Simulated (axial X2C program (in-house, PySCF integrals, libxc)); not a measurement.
**Relativistic diatomic calculation for GdTe**

- system: GdTe, single determinant with Ω = 3 (not the lowest found). The distance is the PBE0 minimum at charge 0.
- method: expectation values, HF and Kohn-Sham, two-component X2C with atomic mean-field Coulomb and Gaunt terms, Gd dyall-cv3z, Te dyall-cv3z (cores contracted) (axial X2C program (in-house, PySCF integrals, libxc))

**Key numbers**

| quantity | value |
| --- | --- |
| outcome | converged; the levels of theory disagree widely |
| hardware | 1 thread of Arm Neoverse N1, 54 GiB of memory available, shared host |
| wall time | 33 s |
| peak memory | 0.77 GiB |

**Input**
```
{"zs": [64, 52], "q": 0, "bas": ["dyall-cv3z", "dyall-cv3z"], "r0": 2.63, "levels": ["PBE0", "HF", "TPSSh", "BHandHLYP", "PBE50"], "nst": 2}
```

The line is the task of a batch: nuclear charges, charge, bases, the levels to run, a first guess of the distance and further settings. This report covers the levels named above. The log is that of the reference distance.

The run was one of a batch that the task file lists, launched with:
```bash
python <driver script> task.json out
```

**Log**
```
two-component X2C + atomic mean field  PBE0
basis functions 302  fitting functions 1511  grid points 5805
iter        total energy     max residual
   1     -18056.881584127     3.85e+00
   2     -18057.650681949     1.21e-02
   3     -18057.648033238     2.05e-02
   4     -18057.653299239     1.12e-03
   5     -18057.653339512     5.68e-04
   6     -18057.653339773     4.99e-04
   7     -18057.653348126     2.17e-04
   8     -18057.653349558     3.72e-05
   9     -18057.653349701     2.77e-05
  10     -18057.653349835     8.95e-06
  11     -18057.653349849     3.32e-06
  12     -18057.653349851     2.41e-06
converged
one-electron -26033.31394503  Coulomb 7754.38699756  exact exchange -105.80448210  xc functional -323.78590907  nuclear repulsion 663.31516307  atomic mean-field constant -12.45117428
```

**Expectation values by level of theory**

| quantity | PBE0 | HF | TPSSh | BHandHLYP | PBE50 |
| --- | --- | --- | --- | --- | --- |
| effective field for an electron dipole moment (GV/cm) | 17.9 | 25.7 | 16.7 | 20.0 | 19.8 |
| field gradient at the first nucleus (a.u.) | −3.10 | −3.70 | −3.12 | −3.18 | −3.16 |
| field gradient at the second nucleus (a.u.) | −1.50 | −2.87 | −1.17 | −1.66 | −1.87 |
| A∥/gI, first nucleus (MHz) | −672 | −705 | −523 | −762 | −738 |
| A∥/gI, second nucleus (MHz) | −29.0 | −51.7 | −28.1 | −38.0 | −34.0 |

Each column comes from one determinant with 2 or more unpaired spinors, which can mix states, in a basis with contracted cores. The levels disagree widely: the field gradient at the second nucleus runs from −2.87 to −1.17 a.u. They may not all have settled in the same state, and these values aren't reliable properties of the molecule.

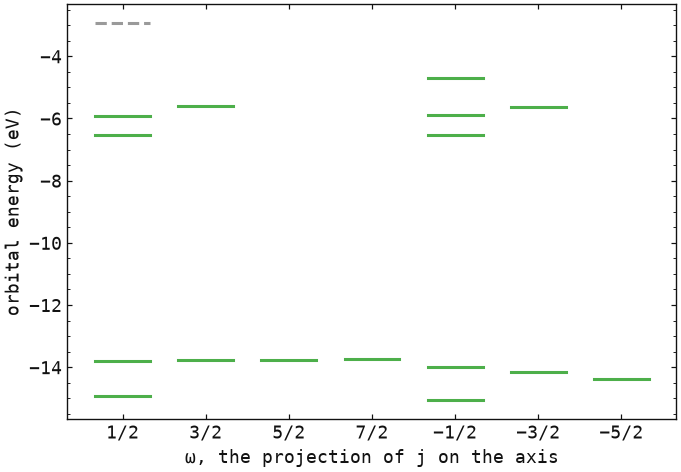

Fig. 1: Orbital energies (PBE0) near the frontier at 2.65 Å, filled (solid) and empty (dashed). The highest filled spinor (−1/2; 59 % Gd s, 24 % Gd d) lies at −4.69 eV, the lowest empty one (1/2; 63 % Gd s, 22 % Gd d) at −2.93 eV.
